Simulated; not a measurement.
# B3Ru2: a trial structure relaxed, part 2 of 2

Where does this trial cell of B3Ru2 go when cell and atoms are let free?

DFT PBE, scalar-relativistic, plane waves, PAW.

**4. Spin check on a coarse mesh**

File input.yaml:

```yaml
crystal:
  lattice:
    - [2.5908918079, -2.771441983, 0.0]
    - [2.5908918079, 2.771441983, 0.0]
    - [0.0, 0.0, 3.9824912956]
  atoms:
    - { symbol: B, position: [0.5, 0.5, 0.0] }
    - { symbol: B, position: [0.1698243166, 0.1698243166, 0.0] }
    - { symbol: B, position: [0.8301756834, 0.8301756834, 0.0] }
    - { symbol: Ru, position: [0.2718136161, 0.2718136161, 0.5], spin: 1.0 }
    - { symbol: Ru, position: [0.7281863839, 0.7281863839, 0.5], spin: 1.0 }
basis:
  ecutwfc: 420
kpoints:
  mp_grid: { grid: [4, 4, 4] }
hamiltonian:
  xc: pbe
scf:
  occupations: { method: gaussian, width: 0.1 }
  lower_state_search: "off"
output:
  forces: true
  stress: true
  eigenvalues: true
  populations: true
magnetization:
  spin_polarized: true
```

Launch:

```sh
dft run input.yaml --threads 1 --pin off --max-ram 2560MiB --backend cpu --events-out ev --progress --plain --runs-dir out
```

The program printed (excerpt; [...] marks lines left out):

```text
[...]
SCF converged after 17 iterations
Magnetization: 0.0000 μB (20.5000 up, 20.5000 down)
Absolute magnetization: 0.0000 μB (∫|ρ↑−ρ↓|, with the PAW one-centre terms)
Spin contamination: 0.0000 ħ² per cell (⟨S²⟩ above its minimum at these occupations)
[...]
        0.000000       0.176737       0.000000
        0.000000       0.000000      -0.525787
  P = ⅓ Tr σ = -0.0743 GPa (-0.743 kbar)
--- Band table (eV; the first three rows and the last of 42) ---
[... band rows left out ...]
[...]
--- Löwdin populations: 5 sites ---
  site symbol       q [e]    m [muB]
     0      B      3.1635     0.0000
     1      B      3.2661    -0.0000
     2      B      3.2661    -0.0000
     3     Ru     15.5858     0.0000
     4     Ru     15.5858     0.0000
  spilling = 0.003234 (of n_electrons = 41.000000)
```

Wall time 4.2 s (1 thread of Intel Xeon 6975P-C (Granite Rapids), shared host); peak memory 0.39 GiB.

Site by site:

```csv
atom,Löwdin electrons
B1,3.16
B2,3.27
B3,3.27
Ru4,15.59
Ru5,15.59
```

The same cell is solved with trial moments on Ru. The largest site moment that stays is 0.00 μB and the cell's total 0.00 μB. The workflow keeps spin only above 0.25 μB on a site, so the next run goes without spin.

**5. Relaxation on the finer mesh**

The end of the coarse run is made exact in the group found at a tolerance of 0.06 Å and reduced to its primitive cell.

File input.yaml:

```yaml
crystal:
  lattice:
    - [2.5908918079, -2.771441983, 0.0]
    - [2.5908918079, 2.771441983, 0.0]
    - [0.0, 0.0, 3.9824912956]
  atoms:
    - { symbol: B, position: [0.5, 0.5, 0.0] }
    - { symbol: B, position: [0.1698243166, 0.1698243166, 0.0] }
    - { symbol: B, position: [0.8301756834, 0.8301756834, 0.0] }
    - { symbol: Ru, position: [0.2718136161, 0.2718136161, 0.5] }
    - { symbol: Ru, position: [0.7281863839, 0.7281863839, 0.5] }
basis:
  ecutwfc: 420
kpoints:
  mp_grid: { grid: [10, 10, 10] }
hamiltonian:
  xc: pbe
scf:
  occupations: { method: gaussian, width: 0.1 }
output:
  forces: true
  stress: true
  eigenvalues: true
  write_density: true
  write_potential: true
  elf: true
  volumetric_format: npy
relax:
  adjacent_minimum: "off"
  f_tol: 0.01
  max_steps: 80
  cell: { stress_tol: 0.05 }
```

Launch:

```sh
dft run input.yaml --threads 1 --pin off --max-ram 2560MiB --backend cpu --events-out ev --progress --plain --runs-dir out
```

The program printed:

```text
Warning: RAYON_NUM_THREADS=1 ignored (pool sized by the plan → 1); use --threads N
Engine: dft, x86_64-unknown-linux-gnu
Pseudopotentials: kind: paw
Pseudopotential: B, paw, valence charge 3, recommended cutoff 420 eV (normal), B.paw
Pseudopotential: Ru, paw, valence charge 16, recommended cutoff 420 eV (normal), Ru.paw
Functional definition: PBE
  parameter kappa = 0.804
  parameter beta = 0.06672455060314922
  exchange = pbe_x(kappa = kappa, mu = beta*pi^2/3)
  correlation = pbe_c(beta = beta)
Crystal: 5 atoms, lattice volume = 57.193 Å³
Basis set: ecut = 420 eV, 1137 PW (Γ), exchange–correlation on 54×54×54 points (8 copies of the dense FFT grid, shifted against one another)
Bands: 26, of which v1, the nominal top of the filled ones, is band 21 counted from 1 (20 counted from 0)
Symmetry: 8 space group operations
Space group: Cmmm (ITA 65), of the structure as read, at distance tolerance 3.9e-5 Å
k-points: 186 of 1000
Non-local potential: B, projectors of the file, l = 0: 2, l = 1: 2, l = 2: 1
Non-local potential: Ru, projectors of the file, l = 0: 3, l = 1: 2, l = 2: 2, l = 3: 1
PAW form: soft (Blöchl's): semilocal exchange-correlation on the pseudo side does not see the compensation charge
PAW one-centre angular grid: B, 110 points (default); XC on 64 Gauss nodes
PAW one-centre angular grid: Ru, 590 points (default); XC on 64 Gauss nodes
Initial density: superposition of atomic densities (neutral atoms: chi_scale 0, normalization atom), corrected by the library's trained network
Initial wavefunctions: pseudopotential atomic-orbital guess
Functional: x = pbe(κ = 0.804, μ = 0.2195149727645171), c = pbe(β = 0.06672455060314922)
SCF iter   1: F=—  HF=-12221.951699 eV  |F-HF|=—  |Δ(HF+E_count)|=         —  Δρ=1.16e-2  dr2=6.03e-2  ethr=1.77e-3  ⟨swp⟩=5.5  Hψ=19004  notcnv=0
preconditioner: auto → Kerker (q_TF=auto, 2.581 Å⁻¹)  [metal: Δε(μ)=0.013 eV  Ē_g=6.418 eV  σ=0.100 eV  W_gap=0.07  n_scr=18 (ndim 8)  ℏωp=24.6 eV  f_vac=0.000  D(μ)=2.35/eV (n_scr^D=18)]
SCF iter   2: F=—  HF=-12221.941737 eV  |F-HF|=—  |Δ(HF+E_count)|=   9.96e-3  Δρ=6.06e-3  dr2=1.82e-2  ethr=1.47e-4  ⟨swp⟩=1.0  Hψ=6325  notcnv=0
SCF iter   3: F=—  HF=-12221.937318 eV  |F-HF|=—  |Δ(HF+E_count)|=   4.42e-3  Δρ=9.28e-4  dr2=4.08e-4  ethr=4.44e-5  ⟨swp⟩=2.3  Hψ=7360  notcnv=0
SCF iter   4: F=—  HF=-12221.937273 eV  |F-HF|=—  |Δ(HF+E_count)|=   4.43e-5  Δρ=2.33e-4  dr2=2.93e-5  ethr=9.96e-7  ⟨swp⟩=2.6  Hψ=8040  notcnv=0
SCF iter   5: F=—  HF=-12221.937278 eV  |F-HF|=—  |Δ(HF+E_count)|=   4.85e-6  Δρ=6.75e-5  dr2=2.04e-6  ethr=7.14e-8  ⟨swp⟩=2.4  Hψ=6979  notcnv=0
SCF iter   6: F=-12221.937279 eV  HF=-12221.937279 eV  |F-HF|=3.09e-8  |Δ(HF+E_count)|=   4.80e-7  Δρ=1.28e-5  dr2=7.34e-8  ethr=2.44e-10  ⟨swp⟩=9.7  Hψ=36495  notcnv=0
SCF 1 converged in 6 iterations: F = -12221.937279 eV  dr2 = 7.34e-8
relax step   1: F+E_penalty+E_count = -12221.93727867 eV  Δ(F+E_penalty+E_count) = +0.000e0 eV  max|allowed force component| = 7.458e-1 eV/Å  Δτ_max = 0.0000 Å  P = -0.380 GPa  Ω = 57.193 Å³  (6 SCF iters, dr2 threshold 1.00e-7 eV, accepted)
Crystal: 5 atoms, lattice volume = 57.708 Å³
Basis set: ecut = 420 eV, 1141 PW (Γ), exchange–correlation on 54×54×54 points (8 copies of the dense FFT grid, shifted against one another)
Initial density: handed on by an earlier stage of this run
Initial wavefunctions: those handed on with the density
iter 1 solved again at ethr=9.32e-6 eV; its pass at ethr=3.10e-3 eV (dr2=3.82e-3 eV) is discarded
SCF iter   1: F=—  HF=-12221.967968 eV  |F-HF|=—  |Δ(HF+E_count)|=         —  Δρ=3.79e-3  dr2=3.75e-3  ethr=9.32e-6  ⟨swp⟩=2.0  Hψ=26779  notcnv=0
preconditioner: auto → Kerker (q_TF=auto, 2.577 Å⁻¹)  [metal: Δε(μ)=0.003 eV  Ē_g=6.419 eV  σ=0.100 eV  W_gap=0.02  n_scr=18 (ndim 8)  ℏωp=24.4 eV  f_vac=0.000  D(μ)=2.09/eV (n_scr^D=18)]
SCF iter   2: F=—  HF=-12221.967629 eV  |F-HF|=—  |Δ(HF+E_count)|=   3.39e-4  Δρ=2.15e-3  dr2=1.33e-3  ethr=9.14e-6  ⟨swp⟩=1.0  Hψ=4836  notcnv=0
SCF iter   3: F=—  HF=-12221.967441 eV  |F-HF|=—  |Δ(HF+E_count)|=   1.87e-4  Δρ=2.36e-4  dr2=3.95e-5  ethr=3.25e-6  ⟨swp⟩=2.2  Hψ=6965  notcnv=0
SCF iter   4: F=—  HF=-12221.967396 eV  |F-HF|=—  |Δ(HF+E_count)|=   4.58e-5  Δρ=6.69e-5  dr2=2.93e-6  ethr=9.63e-8  ⟨swp⟩=2.4  Hψ=6859  notcnv=0
iter 5 did not close the SCF: its close was put off for the readings that it lacked (scf_convergence_deferred on its scf_iter line)
SCF iter   5: F=-12221.967395 eV  HF=-12221.967395 eV  |F-HF|=4.35e-8  |Δ(HF+E_count)|=   1.10e-7  Δρ=1.26e-5  dr2=1.37e-7  ethr=7.14e-9  ⟨swp⟩=2.4  Hψ=7054  notcnv=0
SCF iter   6: F=-12221.967395 eV  HF=-12221.967395 eV  |F-HF|=1.49e-9  |Δ(HF+E_count)|=   9.02e-9  Δρ=2.68e-6  dr2=5.35e-9  ethr=3.34e-10  ⟨swp⟩=7.1  Hψ=33923  notcnv=0
SCF 2 converged in 6 iterations: F = -12221.967395 eV  dr2 = 5.35e-9
relax step   2: F+E_penalty+E_count = -12221.96739548 eV  Δ(F+E_penalty+E_count) = -3.012e-2 eV  max|allowed force component| = 2.595e-1 eV/Å  Δτ_max = 0.0261 Å  P = -0.117 GPa  Ω = 57.708 Å³  energy of the carried Pulay correction = -5.266e-4 eV  (6 SCF iters, dr2 threshold 5.00e-7 eV, accepted)
Crystal: 5 atoms, lattice volume = 57.252 Å³
Basis set: ecut = 420 eV, 1133 PW (Γ), exchange–correlation on 54×54×54 points (8 copies of the dense FFT grid, shifted against one another)
iter 1 solved again at ethr=3.04e-6 eV; its pass at ethr=3.10e-3 eV (dr2=1.24e-3 eV) is discarded
SCF iter   1: F=—  HF=-12221.971861 eV  |F-HF|=—  |Δ(HF+E_count)|=         —  Δρ=1.67e-3  dr2=1.14e-3  ethr=3.04e-6  ⟨swp⟩=2.2  Hψ=26850  notcnv=0
preconditioner: auto → Kerker (q_TF=auto, 2.581 Å⁻¹)  [metal: Δε(μ)=0.009 eV  Ē_g=6.443 eV  σ=0.100 eV  W_gap=0.05  n_scr=18 (ndim 8)  ℏωp=24.5 eV  f_vac=0.000  D(μ)=2.11/eV (n_scr^D=18)]
SCF iter   2: F=—  HF=-12221.971687 eV  |F-HF|=—  |Δ(HF+E_count)|=   1.74e-4  Δρ=9.09e-4  dr2=3.55e-4  ethr=2.77e-6  ⟨swp⟩=1.0  Hψ=4836  notcnv=0
SCF iter   3: F=—  HF=-12221.971563 eV  |F-HF|=—  |Δ(HF+E_count)|=   1.24e-4  Δρ=1.06e-4  dr2=4.89e-6  ethr=8.65e-7  ⟨swp⟩=2.0  Hψ=6581  notcnv=0
iter 4 did not close the SCF: its close was put off for the readings that it lacked (scf_convergence_deferred on its scf_iter line)
SCF iter   4: F=-12221.971563 eV  HF=-12221.971563 eV  |F-HF|=1.65e-8  |Δ(HF+E_count)|=   2.42e-7  Δρ=2.12e-5  dr2=2.10e-7  ethr=1.19e-8  ⟨swp⟩=2.2  Hψ=7244  notcnv=0
iter 5 did not close the SCF: its close was put off for the readings that it lacked (scf_convergence_deferred on its scf_iter line)
SCF iter   5: F=-12221.971564 eV  HF=-12221.971564 eV  |F-HF|=1.36e-9  |Δ(HF+E_count)|=   6.08e-8  Δρ=5.63e-6  dr2=1.75e-8  ethr=5.13e-10  ⟨swp⟩=2.4  Hψ=8094  notcnv=0
SCF iter   6: F=-12221.971564 eV  HF=-12221.971564 eV  |F-HF|=3.49e-10  |Δ(HF+E_count)|=   4.09e-9  Δρ=1.16e-6  dr2=8.04e-10  ethr=4.28e-11  ⟨swp⟩=6.4  Hψ=29645  notcnv=0
SCF 3 converged in 6 iterations: F = -12221.971564 eV  dr2 = 8.04e-10
relax step   3: F+E_penalty+E_count = -12221.97156352 eV  Δ(F+E_penalty+E_count) = -4.168e-3 eV  max|allowed force component| = 1.004e-1 eV/Å  Δτ_max = 0.0056 Å  P = +0.625 GPa  Ω = 57.252 Å³  energy of the carried Pulay correction = -6.133e-5 eV  (6 SCF iters, dr2 threshold 5.00e-7 eV, accepted)
[... 12 lines left out ...]
relax step   4: F+E_penalty+E_count = -12221.97243448 eV  Δ(F+E_penalty+E_count) = -8.710e-4 eV  max|allowed force component| = 2.500e-2 eV/Å  Δτ_max = 0.0026 Å  P = -0.044 GPa  Ω = 57.459 Å³  energy of the carried Pulay correction = -2.723e-4 eV  (6 SCF iters, dr2 threshold 5.00e-7 eV, accepted)
[... 12 lines left out ...]
relax step   5: F+E_penalty+E_count = -12221.97253033 eV  Δ(F+E_penalty+E_count) = -9.584e-5 eV  max|allowed force component| = 1.425e-2 eV/Å  Δτ_max = 0.0014 Å  P = +0.136 GPa  Ω = 57.429 Å³  energy of the carried Pulay correction = -2.417e-4 eV  (6 SCF iters, dr2 threshold 3.56e-7 eV, accepted)
[... 12 lines left out ...]
relax step   6: F+E_penalty+E_count = -12221.97252755 eV  Δ(F+E_penalty+E_count) = +2.773e-6 eV  max|allowed force component| = 2.288e-3 eV/Å  Δτ_max = 0.0006 Å  P = +0.007 GPa  Ω = 57.464 Å³  energy of the carried Pulay correction = -2.783e-4 eV  (6 SCF iters, dr2 threshold 1.07e-7 eV, accepted)
[... 15 lines left out ...]
relax step   7: F+E_penalty+E_count = -12221.97287536 eV  Δ(F+E_penalty+E_count) = -3.478e-4 eV  max|allowed force component| = 2.230e-3 eV/Å  Δτ_max = 0.0000 Å  P = +0.013 GPa  Ω = 57.464 Å³  stress off target by 5.08e-2 GPa  SCF on the basis re-selected at this cell (its energy is not comparable with the rows above)  (8 SCF iters)
[... 12 lines left out ...]
relax step   8: F+E_penalty+E_count = -12221.97287353 eV  Δ(F+E_penalty+E_count) = +1.834e-6 eV  max|allowed force component| = 4.758e-4 eV/Å  Δτ_max = 0.0001 Å  P = -0.001 GPa  Ω = 57.467 Å³  energy of the carried Pulay correction = -3.323e-6 eV  (6 SCF iters, accepted)
iter 1 solved again at ethr=2.28e-7 eV; its pass at ethr=3.10e-3 eV (dr2=9.34e-5 eV) is discarded
SCF iter   1: F=—  HF=-12221.972926 eV  |F-HF|=—  |Δ(HF+E_count)|=         —  Δρ=1.55e-6  dr2=9.16e-10  ethr=2.28e-7  ⟨swp⟩=3.2  Hψ=30518  notcnv=0
eigensolver tolerance schedule: the retry pair's looser diagonalisation over-reported the residual by 102009.10 of it (diagonalisation noise at an unbounded share of the residual, at the tolerance the schedule requests for it); recorded, not acted on — ethr = c·dr2/N_el stays at c = 1.0e-1
SCF iter   2: F=—  HF=-12221.972873 eV  |F-HF|=—  |Δ(HF+E_count)|=   5.31e-5  Δρ=7.70e-7  dr2=2.17e-10  ethr=2.23e-12  ⟨swp⟩=3.9  Hψ=12972  notcnv=0
SCF iter   3: F=—  HF=-12221.972873 eV  |F-HF|=—  |Δ(HF+E_count)|=  3.64e-12  Δρ=5.19e-7  dr2=9.60e-11  ethr=1.00e-12  ⟨swp⟩=1.0  Hψ=4836  notcnv=0
iter 4 did not close the SCF: its close was put off for the readings that it lacked (scf_convergence_deferred on its scf_iter line)
SCF iter   4: F=-12221.972873 eV  HF=-12221.972873 eV  |F-HF|=3.64e-12  |Δ(HF+E_count)|=  1.82e-12  Δρ=1.62e-7  dr2=1.11e-11  ethr=1.00e-12  ⟨swp⟩=1.0  Hψ=4836  notcnv=0
iter 5 did not close the SCF: its close was put off for the readings that it lacked (scf_convergence_deferred on its scf_iter line)
SCF iter   5: F=-12221.972873 eV  HF=-12221.972873 eV  |F-HF|=0.00e0  |Δ(HF+E_count)|=  1.82e-12  Δρ=1.10e-7  dr2=5.29e-12  ethr=1.00e-12  ⟨swp⟩=1.0  Hψ=4836  notcnv=0
iter 6 did not close the SCF: its close was put off for the readings that it lacked (scf_convergence_deferred on its scf_iter line)
SCF iter   6: F=-12221.972873 eV  HF=-12221.972873 eV  |F-HF|=0.00e0  |Δ(HF+E_count)|=  1.82e-12  Δρ=6.21e-8  dr2=1.59e-12  ethr=1.00e-12  ⟨swp⟩=1.0  Hψ=4836  notcnv=0
iter 7 did not close the SCF: its close was put off for the readings that it lacked (scf_convergence_deferred on its scf_iter line)
SCF iter   7: F=-12221.972873 eV  HF=-12221.972873 eV  |F-HF|=7.28e-12  |Δ(HF+E_count)|=  5.46e-12  Δρ=2.14e-8  dr2=1.96e-13  ethr=1.00e-12  ⟨swp⟩=1.0  Hψ=4836  notcnv=0
SCF iter   8: F=-12221.972873 eV  HF=-12221.972873 eV  |F-HF|=5.46e-12  |Δ(HF+E_count)|=  7.28e-12  Δρ=1.02e-8  dr2=4.21e-14  ethr=1.00e-12  ⟨swp⟩=3.7  Hψ=17387  notcnv=0
SCF 9 converged in 8 iterations: F = -12221.972873 eV  dr2 = 4.21e-14
relax step   9: F+E_penalty+E_count = -12221.97287319 eV  Δ(F+E_penalty+E_count) = +3.368e-7 eV  max|allowed force component| = 4.753e-4 eV/Å  Δτ_max = 0.0000 Å  P = -0.001 GPa  Ω = 57.467 Å³  stress off target by 3.30e-3 GPa  SCF on the basis re-selected at this cell (its energy is not comparable with the rows above)  (8 SCF iters)
basis re-selected at this cell: Δ(F+E_penalty+E_count) = +3.368e-7 eV, ΔP = +0.000 GPa vs the last step (what re-selecting the basis moved, of the pressure what is left beyond the Pulay correction that the steps carried, after the strain that the cell walked since its last selection, with what the two solves' SCF thresholds leave and, on support functions, any second-order correction that the steps lacked; it is no measure of the basis error at this ecutwfc). This SCF's stress stands 3.30e-3 GPa from its target on what of the cell is left free (relax.cell.stress_tol is 5.00e-2 GPa) and its largest allowed force component is 4.75e-4 eV/Å (relax.f_tol is 1.00e-2 eV/Å): within both
SCF converged after 8 iterations
Free energy (F): -12221.972873 eV
Harris-Foulkes:  -12221.972873 eV  (|F-HF|=5.46e-12)
Internal energy: -12221.962267 eV  (E = F + TS)
E sigma→0 (E₀):  -12221.967570 eV
Entropy (-TS):   -0.010607 eV (-2.121 meV/atom)
Fermi energy:    14.158445 eV
--- Per-component energies (eV) ---
  E_band       = -325.147769
  E_kinetic    = 1168.300332
  E_local      = -3943.803608  (includes V_loc(G=0)·N_el)
  E_nonlocal   = 725.888679
  E_hartree    = 1382.907897
  E_xc         = -473.841993
  E_vxc        = -587.984472  (∫ρ·V_xc dr)
  E_paw        = -7158.585312  (= ΣΔE_a)
  E_vpaw       = -453.364155  (= ΣTr[D̂ρ^β])
  E_aug_tail   = -0.000345  (compensation charges beyond the density's cutoff)
  E_ewald      = -3922.827917
  E_smearing   = -0.010607  (= −TS)
  E_closure    = 0.000000  (closes the sum)
  Σ components = -12221.972873   (vs F -12221.972873, Δ=0.00e0)
--- Forces (eV/Å), atoms counted from 1 ---
  atom   1  B      0.00000000     0.00000000     0.00000000
  atom   2  B      0.00047534     0.00000000     0.00000000
  atom   3  B     -0.00047534     0.00000000     0.00000000
  atom   4  Ru     0.00017314     0.00000000     0.00000000
  atom   5  Ru    -0.00017314     0.00000000     0.00000000
  max |Σ_I F_I| component: 8.13e-20 eV/Å
--- Stress (GPa, compression-positive) ---
        0.001636       0.000000       0.000000
        0.000000      -0.000373       0.000000
        0.000000       0.000000      -0.003299
  P = ⅓ Tr σ = -0.0007 GPa (-0.007 kbar)
--- Band table (eV; the first three rows and the last of 186) ---
  k-point 0: bands = ["-58.5785", "-58.3897", "-29.1828", "-28.6435", "-28.5085", "-28.4685", "-28.2791", "-28.1325", "2.1981", "6.5621", "8.1762", "9.1891", "9.2034", "9.8690", "10.1817", "11.4633", "12.0749", "13.2421", "13.4971", "13.6558", "15.5099", "15.8846", "16.2640", "16.3332", "17.4945", "18.8289"]
  k-point 1: bands = ["-58.5785", "-58.3897", "-29.1828", "-28.6443", "-28.5084", "-28.4691", "-28.2790", "-28.1325", "2.2996", "6.6895", "7.9375", "9.2430", "9.2958", "9.9714", "10.2891", "11.1251", "11.7580", "13.2174", "13.2974", "14.0411", "15.5887", "15.9069", "16.0087", "16.4605", "16.7538", "19.1400"]
  k-point 2: bands = ["-58.5784", "-58.3897", "-29.1829", "-28.6463", "-28.5082", "-28.4708", "-28.2788", "-28.1326", "2.5916", "7.0654", "7.5466", "9.2328", "9.3521", "9.9937", "10.2054", "11.1230", "11.2367", "12.8980", "13.1276", "14.6292", "14.7372", "15.5912", "15.9513", "16.4940", "17.0773", "18.8781"]
  k-point 185: bands = ["-58.5438", "-58.4234", "-29.2216", "-28.6416", "-28.6117", "-28.5118", "-28.1607", "-28.1077", "5.5133", "6.2141", "7.2249", "7.5517", "8.5716", "10.1063", "10.5410", "11.4468", "12.3842", "13.2877", "13.4333", "13.4742", "13.5399", "14.0267", "15.3104", "15.3625", "17.7031", "19.3149"]
--- Relaxed structure (7 steps of the walk, 7 accepted, 2 SCFs on fresh bases) ---
  F+E_penalty+E_count = -12221.97287319 eV   max|allowed force component| = 4.753e-4 eV/Å   (the final SCF, on the basis selected at the relaxed cell)
  cell:  # Å, volume = 57.4669 Å³
    - [2.6177301776541007, -2.782841285144624, 0.0]
    - [2.6177301776541007, 2.782841285144624, 0.0]
    - [0.0, 0.0, 3.9443400544642326]
  atoms:
    - { symbol: B, position: [0.5, 0.5, 0.0] }
    - { symbol: B, position: [0.16717231326616758, 0.16717231326616758, 0.0] }
    - { symbol: B, position: [0.8328276867338326, 0.8328276867338326, 0.0] }
    - { symbol: Ru, position: [0.2768795311555817, 0.2768795311555817, 0.49999999999999994] }
    - { symbol: Ru, position: [0.7231204688444182, 0.7231204688444182, 0.49999999999999994] }
```

It took 73 s on 1 thread of Intel Xeon 6975P-C (Granite Rapids), shared host; peak memory 0.53 GiB.

The steps of the relaxation:

```
step  E - E(step 1) (eV/cell)  largest force component (eV/Å)  pressure (GPa)  volume (Å³)
   1                   0.0000                          0.7458           -0.38        57.19
   2                  -0.0301                          0.2595           -0.12        57.71
   3                  -0.0343                          0.1004            0.63        57.25
   4                  -0.0352                          0.0250           -0.04        57.46
   5                  -0.0353                          0.0143            0.14        57.43
   6                  -0.0352                          0.0023            0.01        57.46
   7                  -0.0356                          0.0022            0.01        57.46
   8                  -0.0356                          0.0005            0.00        57.47
   9                  -0.0356                          0.0005            0.00        57.47
```

Step 1 is the start. Steps 7, 9 each repeat the geometry before them on a plane-wave basis chosen anew, so the energy can jump there without any move.

Lengths and angles in the start's conventional setting:

|  | before | after | change |
| --- | --- | --- | --- |
| a (Å) | 5.182 | 5.235 | +1.0 % |
| b (Å) | 5.543 | 5.566 | +0.4 % |
| c (Å) | 3.982 | 3.944 | -1.0 % |
| volume (Å³/atom) | 11.44 | 11.49 | +0.5 % |
| shortest distance (Å) | 1.711 | 1.743 | +1.8 % |
| space group (0.01 Å) | Cmmm | Cmmm | same |

The run keeps the 8 symmetry operations of the start, so it could not have lowered the symmetry.

Axes a, b and c in the maps are those of this run's conventional cell (a, b, c = 5.235, 5.566, 3.944 Å).

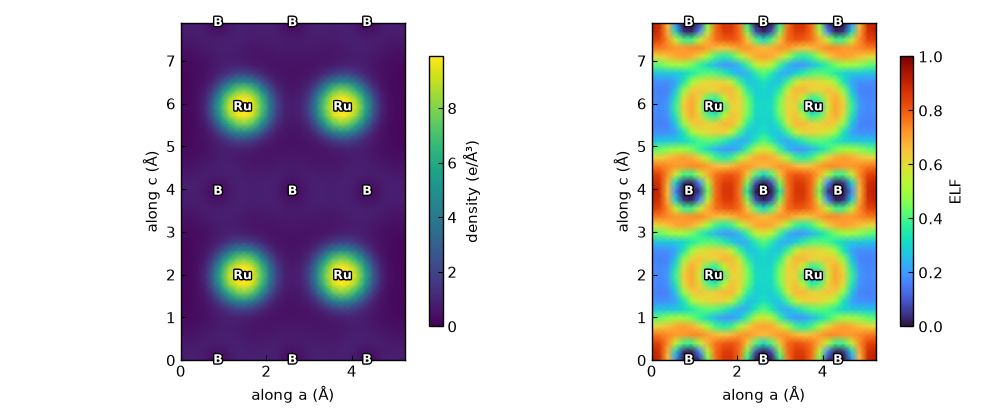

Density (left) and ELF (right) in a lattice plane of the grid's cell (edges 5.24 and 3.94 Å, at 0.000 of the third edge), which holds B and Ru. Only atoms in the plane are labelled. Both are smooth fields of the valence electrons: close to the nuclei they are not physical.

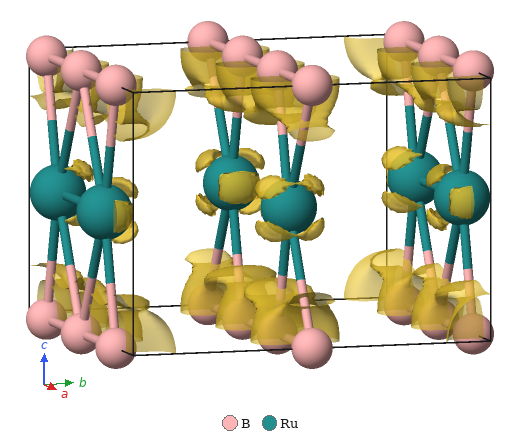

Surface of ELF = 0.68, drawn in one cell.

Outside the cores ELF peaks at 0.92 on the B–B line, 0.9 Å from B; 0.74 in the shell around B, 0.6 Å from B; 0.71 beside B, off the lines to its neighbours, 0.8 Å from B.

**6. Outcome**

The summary covers parts 1 to 2. Changes of volume or cell count from the first structure of part 1.

```
                              quantity                                                                      value
symmetry at the end (tolerance 0.05 Å)                                                  space group Cmmm (No. 65)
                     conventional cell  a = 5.235 Å, b = 5.566 Å, c = 3.944 Å, α = 90.00°, β = 90.00°, γ = 90.00°
                                volume                                                              11.49 Å³/atom
              energy over the elements                                                              +0.63 eV/atom
                       gap on the mesh                                                               none (metal)
```

In words: The space group Cmmm (No. 65) is kept, and the volume per atom grows by 8.4 % from the first guess. The formation energy is positive, so the separate elements lie lower. No finished test with a distortion of lower symmetry is shown, so the end may be a saddle point. Other magnetic orders were not searched.
